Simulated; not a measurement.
# AlFH₃P with the probe F-: a probe moved round a molecule

Aim: map the energy of AlFH₃P (SMILES [F][AlH][PH2]) with the probe F- over two coordinates, and find its wells, ridges and stiffness.

Computed with an electronic-structure code. Level: RKS CAM-B3LYP-D4/def2-SVPD.

## Step 1: The system as given

SMILES `[F][AlH][PH2]`, 6 atoms, charge 0, spin multiplicity 1.

Atoms are counted from 1 here; the program's logs count them from 0.

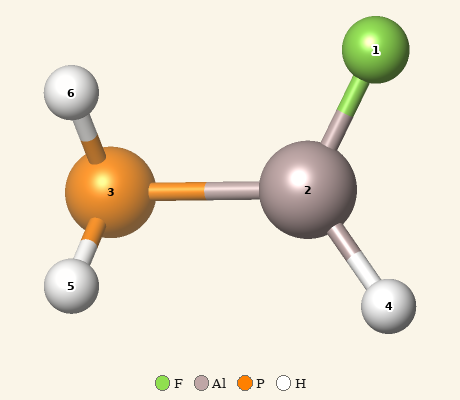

The starting geometry (fluorine green, aluminium light grey, phosphorus orange, hydrogen white); atoms are numbered from 1 in the order of the file.

Coordinates:

```xyz
6
charge 0, multiplicity 1
F    -1.5634   -1.3089    0.9635
Al   -0.4800   -0.7914   -0.2411
P     1.2608    0.5974    0.4497
H    -0.6856   -1.3911   -1.6995
H     1.1456    1.4070   -0.7384
H     0.3648    1.4230    1.2196
```

This geometry comes from a loose relaxation at PBE in a small basis, which is not shown.

## Step 2: Relaxing the molecule

The input, input.yaml:

```yaml
crystal:
  periodic: [false, false, false]
  atoms:
    - { symbol: F, position_ang: [-1.563422, -1.308928, 0.963549] }
    - { symbol: Al, position_ang: [-0.480041, -0.7914, -0.241123] }
    - { symbol: P, position_ang: [1.260771, 0.59741, 0.449704] }
    - { symbol: H, position_ang: [-0.68563, -1.391053, -1.699451] }
    - { symbol: H, position_ang: [1.145568, 1.40696, -0.738397] }
    - { symbol: H, position_ang: [0.364755, 1.423011, 1.219618] }
basis:
  gaussian: { orbitals: def2-SVPD }
hamiltonian:
  xc: { name: CAM-B3LYP }
  dispersion: d4
output:
  forces: true
relax:
  f_tol: 0.003
  max_steps: 120
```

On the command line:

```sh
dft run input.yaml --threads 1 --pin off --max-ram 2560MiB --backend cpu --events-out ev --progress --plain --runs-dir out
```

Standard output, shortened:

```text
Warning: RAYON_NUM_THREADS=1 ignored (pool sized by the plan → 1); use --threads N
[...]
Functional definition: CAM-B3LYP
[...]
937 factors; integrals over basis functions are off by at most 3.2e-4 eV
411 factors; integrals over basis functions are off by at most 1.2e-6 eV
[...]
mean field -18646.27967995 eV, -685.2381393359 hartree, gradient 2.4e-5 eV, S^2 0.000000; 0 other end points of the search recorded, 0 dependent functions left out
[...]
reference -18646.27981374 eV, -685.2381442526 hartree; 20, 20 occupied and 75, 75 virtual orbitals, 937 factors
relax step   1: F+E_penalty+E_count = -18646.36484715 eV  Δ(F+E_penalty+E_count) = +0.000e0 eV  max|allowed force component| = 4.754e-1 eV/Å  Δτ_max = 0.0000 Å  (25 SCF iters, accepted)
[...]
relax step   5: F+E_penalty+E_count = -18646.38382893 eV  Δ(F+E_penalty+E_count) = -7.110e-5 eV  max|allowed force component| = 7.318e-3 eV/Å  Δτ_max = 0.0050 Å  (24 SCF iters, accepted)
[...]
relax step   6: F+E_penalty+E_count = -18646.38384930 eV  Δ(F+E_penalty+E_count) = -2.038e-5 eV  max|allowed force component| = 2.858e-3 eV/Å  Δτ_max = 0.0054 Å  (25 SCF iters, accepted)
937 factors; integrals over basis functions are off by at most 3.2e-4 eV
411 factors; integrals over basis functions are off by at most 1.1e-6 eV
mean field -18646.29841206 eV, -685.2388277281 hartree, gradient 1.4e-5 eV, S^2 0.000000; 1 other end points of the search recorded, 0 dependent functions left out
[...]
reference -18646.29854540 eV, -685.2388326283 hartree; 20, 20 occupied and 75, 75 virtual orbitals, 937 factors
Total energy: -18646.38398264 eV, -685.2419723892 hartree
Atom 0 at    -1.549696    -1.311465     0.950546 Å, force     0.000532    -0.000380     0.000022 eV/Å
Atom 1 at    -0.483574    -0.797777    -0.240795 Å, force    -0.000237     0.000941     0.001496 eV/Å
Atom 2 at     1.228594     0.597226     0.438936 Å, force    -0.002858     0.000346    -0.000937 eV/Å
Atom 3 at    -0.685917    -1.385379    -1.682515 Å, force    -0.000531    -0.001392    -0.000766 eV/Å
Atom 4 at     1.157461     1.405976    -0.732625 Å, force     0.002458     0.001520     0.000626 eV/Å
Atom 5 at     0.375134     1.427419     1.220353 Å, force     0.000636    -0.001035    -0.000441 eV/Å
Dipole moment:     0.130549     0.187042    -0.263466 e Å
```

It took 25 s on 1 thread of Arm Neoverse V2, shared host; peak memory 0.21 GiB.

Step by step:

```tsv
step	energy from step 1 (eV)	largest force component (eV/Å)
1	0.0000	0.4754
2	-0.0138	0.2801
3	-0.0168	0.2067
4	-0.0189	0.0290
5	-0.0190	0.0073
6	-0.0190	0.0029
```

Distances of close pairs at the start and the end, largest changes first:

```tsv
bond	before (Å)	after (Å)	change (Å)
F1–Al2	1.701	1.679	-0.022
Al2–P3	2.332	2.311	-0.021
Al2–H4	1.590	1.570	-0.020
P3–H6	1.441	1.424	-0.017
P3–H5	1.442	1.425	-0.017
```

## Step 3: The part F− alone, at the geometry typed

The input, input.yaml:

```yaml
crystal:
  periodic: [false, false, false]
  atoms:
    - { symbol: F, position_ang: [0.0, 0.0, 0.0] }
total_charge: -1
basis:
  gaussian: { orbitals: def2-SVPD }
hamiltonian:
  xc: { name: CAM-B3LYP }
```

On the command line:

```sh
dft run input.yaml --threads 1 --pin off --max-ram 2560MiB --backend cpu --events-out ev --progress --plain --runs-dir out
```

Standard output:

```text
Warning: RAYON_NUM_THREADS=1 ignored (pool sized by the plan → 1); use --threads N
Engine: dft, aarch64-unknown-linux-gnu
[... 1 set-up line as earlier in the session ...]
  parameter alpha = 0.19
  parameter beta = 0.46
  parameter omega = 0.33/bohr
  parameter ac = 0.81
  exchange = (1 - alpha - beta)*b88_x + beta*b88_x_sr(omega) + alpha*exact_x + beta*exact_x_lr(omega)
  correlation = (1 - ac)*vwn5_c + ac*lyp_c
155 factors; their error is unknown
45 factors; integrals over basis functions are off by at most 1.6e-4 eV
mean field evaluation 1: about -2698.6294 eV, gradient 9.9e1 eV
mean field evaluation 2: about -2692.5216 eV, gradient 1.2e2 eV
mean field evaluation 4: about -2714.6826 eV, gradient 2.1e-1 eV
mean field evaluation 8: about -2714.7025 eV, gradient 9.6e-2 eV
mean field -2714.70247649 eV, -99.7634759197 hartree, gradient 1.1e-5 eV, S^2 0.000000; 0 other end points of the search recorded, 0 dependent functions left out
reference -2714.70255037 eV, -99.7634786346 hartree; 5, 5 occupied and 18, 18 virtual orbitals, 155 factors
Total energy: -2714.70255037 eV, -99.7634786346 hartree
```

Run time: 0.15 s. Hardware: 1 thread of Arm Neoverse V2, shared host; peak memory 0.06 GiB.

## Step 4: Plan of the scan

The probe is moved over the molecule's main plane (x and y are the axes of that plane, centred on the molecule).

The axes are (1) x of the probe's F atom: 19 values from −5.49 Å; (2) y of the probe's F atom: 17 values from −4.88 Å.

Nothing else is relaxed (molecule and probe rigid). Energies count from molecule and probe far apart, each relaxed in its own basis (no counterpoise correction). Points are written as (first, second).

The probe F- moves over a plane: the molecule's main plane. The molecule is turned into the frame of its main axes, as the inputs below show.

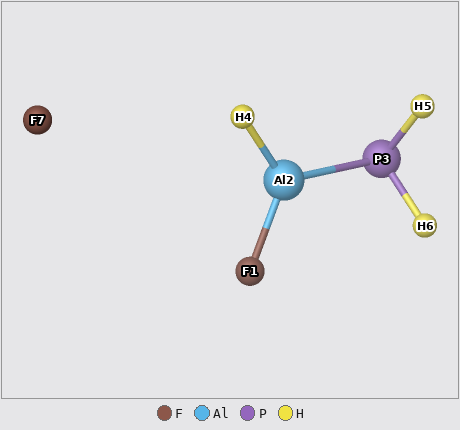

The geometry at (4.88 Å, −4.88 Å).

Below, 2 of the grid's runs; all are launched alike.

## Step 5: Point (−1.22 Å, −2.44 Å)

The input, input.yaml:

```yaml
crystal:
  periodic: [false, false, false]
  atoms:
    - { symbol: F, position_ang: [1.563391, 0.414961, 1.0e-06] }
    - { symbol: Al, position_ang: [0.278652, -0.666348, 1.0e-06] }
    - { symbol: P, position_ang: [-1.842043, 0.251387, -1.0e-06] }
    - { symbol: H, position_ang: [0.629827, -2.193368, -0.098292] }
    - { symbol: H, position_ang: [-2.366133, -0.730772, 0.890158] }
    - { symbol: H, position_ang: [-1.539218, 1.199603, 1.018531] }
    - { symbol: F, position_ang: [-1.22, -2.44, 0.0] }
total_charge: -1
basis:
  gaussian: { orbitals: def2-SVPD }
hamiltonian:
  xc: { name: CAM-B3LYP }
  dispersion: d4
output:
  forces: true
```

On the command line:

```sh
dft run input.yaml --threads 1 --pin off --max-ram 2560MiB --backend cpu --events-out ev --progress --plain --runs-dir out
```

Standard output, shortened:

```text
Warning: RAYON_NUM_THREADS=1 ignored (pool sized by the plan → 1); use --threads N
[...]
[... 1 set-up line as earlier in the session ...]
[...]
1045 factors; their error is unknown
431 factors; integrals over basis functions are off by at most 2.4e-5 eV
[...]
mean field -21362.04054251 eV, -785.0405102262 hartree, gradient 3.6e-5 eV, S^2 0.000000; 0 other end points of the search recorded, 0 dependent functions left out
[...]
reference -21362.04067276 eV, -785.0405150127 hartree; 25, 25 occupied and 93, 93 virtual orbitals, 1045 factors
Total energy: -21362.16804000 eV, -785.0451956723 hartree
Atom 0 at     1.563391     0.414961     0.000001 Å, force     0.579411     0.873303     0.037319 eV/Å
Atom 1 at     0.278652    -0.666348     0.000001 Å, force    -1.593579    -2.432197    -0.119788 eV/Å
Atom 2 at    -1.842043     0.251387    -0.000001 Å, force     0.001177     0.354213     0.220124 eV/Å
Atom 3 at     0.629827    -2.193368    -0.098292 Å, force     1.527489     0.294855    -0.071099 eV/Å
Atom 4 at    -2.366133    -0.730772     0.890158 Å, force     0.129217     0.210750    -0.125729 eV/Å
Atom 5 at    -1.539218     1.199603     1.018531 Å, force    -0.189816     0.412344     0.089164 eV/Å
Atom 6 at    -1.220000    -2.440000     0.000000 Å, force    -0.453900     0.286731    -0.029992 eV/Å
Dipole moment:     0.186248     0.849323     0.136220 e Å
```

It took 5 s on 1 thread of Arm Neoverse V2, shared host; peak memory 0.28 GiB.

Energy on the map's scale: −104 kJ/mol.

## Step 6: Point (4.88 Å, −4.88 Å)

input.yaml: that of step 5 with these lines changed.

```diff
@@ -9,3 +9,3 @@
     - { symbol: H, position_ang: [-1.539218, 1.199603, 1.018531] }
-    - { symbol: F, position_ang: [-1.22, -2.44, 0.0] }
+    - { symbol: F, position_ang: [4.88, -4.88, 0.0] }
 total_charge: -1
```

On the command line:

```sh
dft run input.yaml --threads 1 --pin off --max-ram 2560MiB --backend cpu --events-out ev --progress --plain --runs-dir out
```

Standard output, shortened:

```text
Warning: RAYON_NUM_THREADS=1 ignored (pool sized by the plan → 1); use --threads N
[...]
[... 1 set-up line as earlier in the session ...]
[...]
1045 factors; their error is unknown
430 factors; integrals over basis functions are off by at most 4.1e-5 eV
[...]
mean field -21361.00644204 eV, -785.0025077347 hartree, gradient 3.1e-5 eV, S^2 0.000000; 0 other end points of the search recorded, 0 dependent functions left out
[...]
reference -21361.00661319 eV, -785.0025140243 hartree; 25, 25 occupied and 93, 93 virtual orbitals, 1045 factors
Total energy: -21361.10128054 eV, -785.0059929854 hartree
Atom 0 at     1.563391     0.414961     0.000001 Å, force    -0.148225     0.162067     0.008371 eV/Å
Atom 1 at     0.278652    -0.666348     0.000001 Å, force     0.393900    -0.325534    -0.035610 eV/Å
Atom 2 at    -1.842043     0.251387    -0.000001 Å, force    -0.074923     0.079250    -0.006684 eV/Å
Atom 3 at     0.629827    -2.193368    -0.098292 Å, force    -0.131676     0.071789     0.006240 eV/Å
Atom 4 at    -2.366133    -0.730772     0.890158 Å, force     0.003671     0.007412     0.007870 eV/Å
Atom 5 at    -1.539218     1.199603     1.018531 Å, force    -0.022612     0.008474     0.016247 eV/Å
Atom 6 at     4.880000    -4.880000     0.000000 Å, force    -0.020134    -0.003458     0.003566 eV/Å
Dipole moment:    -4.332085     3.574530     0.152648 e Å
```

It took 4.7 s on 1 thread of Arm Neoverse V2, shared host; peak memory 0.26 GiB.

That is −1.4 kJ/mol from the zero.

## Step 7: The map

282 points were computed, and 41 have no value (skipped by design, atoms too close, or no result). Energies in kJ/mol, from molecule and probe far apart, each relaxed in its own basis (no counterpoise correction); the table lists every other line.

```
y of the probe's F atom (Å) ↓, x of the probe's F atom (Å) →  −5.49  −4.27  −3.05  −1.83  −0.61  0.61  1.83  3.05  4.27  5.49
                                                        4.88     −3     −5     −7     −8     −5     2     9    12    12    10
                                                        3.66     −6    −11    −21    −29    −24    −3    15    20    18    14
                                                        2.44    −10    −26    −39      0    −48    10    88    42    25    17
                                                        1.22    −17    −47    108      –    332  1215     –   274    32    18
                                                        0.00    −22    −44      –      –      –     –     –   451    26    15
                                                       −1.22    −23    −47    162    596      –     –   305    14     6     9
                                                       −2.44    −20    −41    −71    −99      8     –     7   −25    −3     4
                                                       −3.66    −15    −25    −39    −52    −50   −41   −35   −15    −3     1
                                                       −4.88    −11    −15    −20    −24    −25   −23   −16    −8    −3     0
```

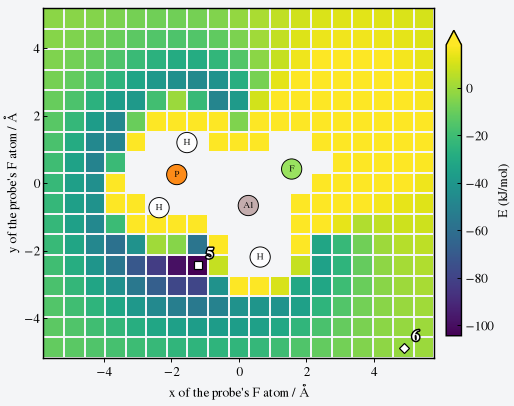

The map; numbers mark the steps of this session that print a point's run. In the figure: one coloured cell a grid point, labelled circles for the molecule's atoms, projected on the plane, one colour for all values above the top of the scale, blanks where no value was computed.

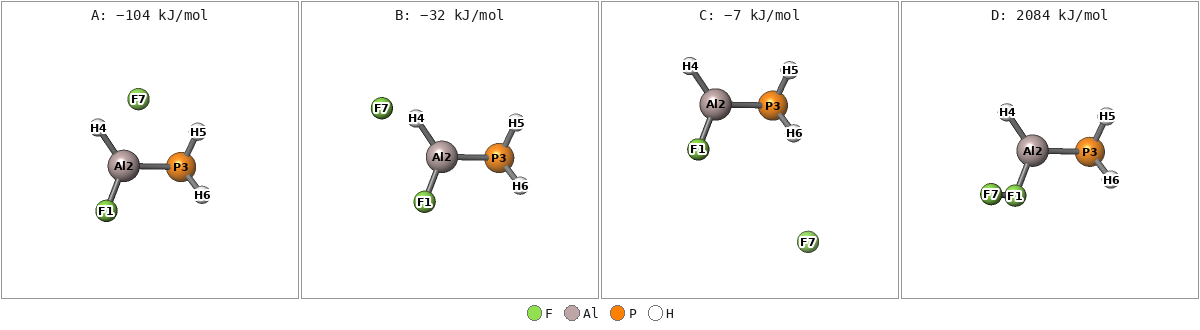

Structures on the grid, at one scale: A at (−1.22 Å, −2.44 Å); B at (1.83 Å, −3.05 Å); C at (−1.22 Å, 4.88 Å); D at (2.44 Å, 0.00 Å).

The largest force on an atom (eV/Å) at each point:

```
y of the probe's F atom (Å) ↓, x of the probe's F atom (Å) →  −5.49  −4.27  −3.05  −1.83  −0.61  0.61  1.83  3.05  4.27  5.49
                                                        4.88      0      0      0      0      1     1     1     1     1     0
                                                        3.66      0      1      1      1      1     1     1     1     1     1
                                                        2.44      1      1      1      2      1     2     3     1     1     1
                                                        1.22      1      1      8      –     14    33     –     9     1     1
                                                        0.00      1      1      –      –      –     –     –    16     1     1
                                                       −1.22      1      1      8     22      –     –    15     3     1     1
                                                       −2.44      1      1      1      2      4     –     2     2     1     1
                                                       −3.66      0      1      1      1      1     1     1     1     1     1
                                                       −4.88      0      0      1      1      1     1     1     1     1     0
```

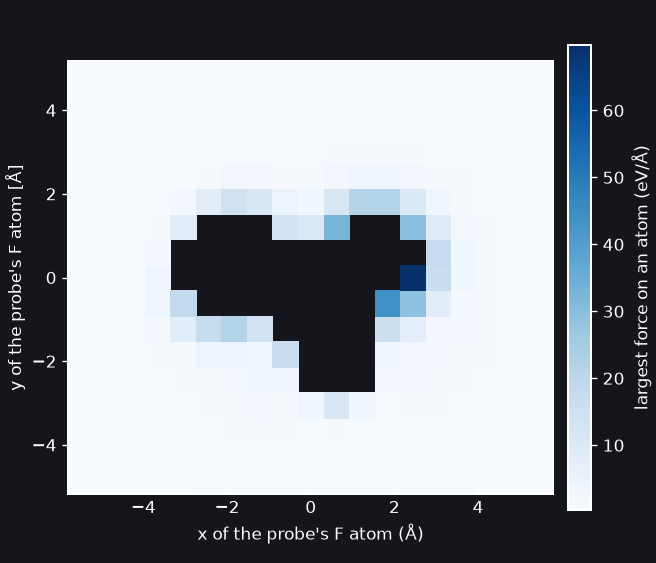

The largest force on an atom over the grid. Drawn: one coloured cell a grid point, blanks where no value was computed.

## Step 8: Summary of results

| quantity | value |
| --- | --- |
| lowest point | (−1.22 Å, −2.44 Å) [nearest 1 H at 1.87 Å], −104 kJ/mol |
| highest computed point (blank points may lie higher) | (2.44 Å, 0.00 Å), 2188 kJ/mol above the lowest |
| largest force on an atom (eV/Å) | 0 at (−5.49 Å, −4.88 Å) to 70 at (2.44 Å, 0.00 Å); 3 at the lowest point |
| time for the whole task | 26 min on 1 thread, shared host |

What this shows: The lowest computed point is at (−1.22 Å, −2.44 Å) [nearest 1 H at 1.87 Å], −104 kJ/mol from molecule and probe far apart, each relaxed in its own basis (no counterpoise correction). The grid is coarse, so the lowest point of the scanned range may lie between grid points; coordinates that were held can hide deeper minima. The highest computed point, (2.44 Å, 0.00 Å) [nearest 1 F at 0.97 Å], lies 2188 kJ/mol above the lowest. Between some neighbouring points the energy changes steeply, from close contacts of the rigid frames or a change of state; the map doesn't tell which. No counterpoise correction was made, so wells between separate parts tend to come out somewhat too deep.
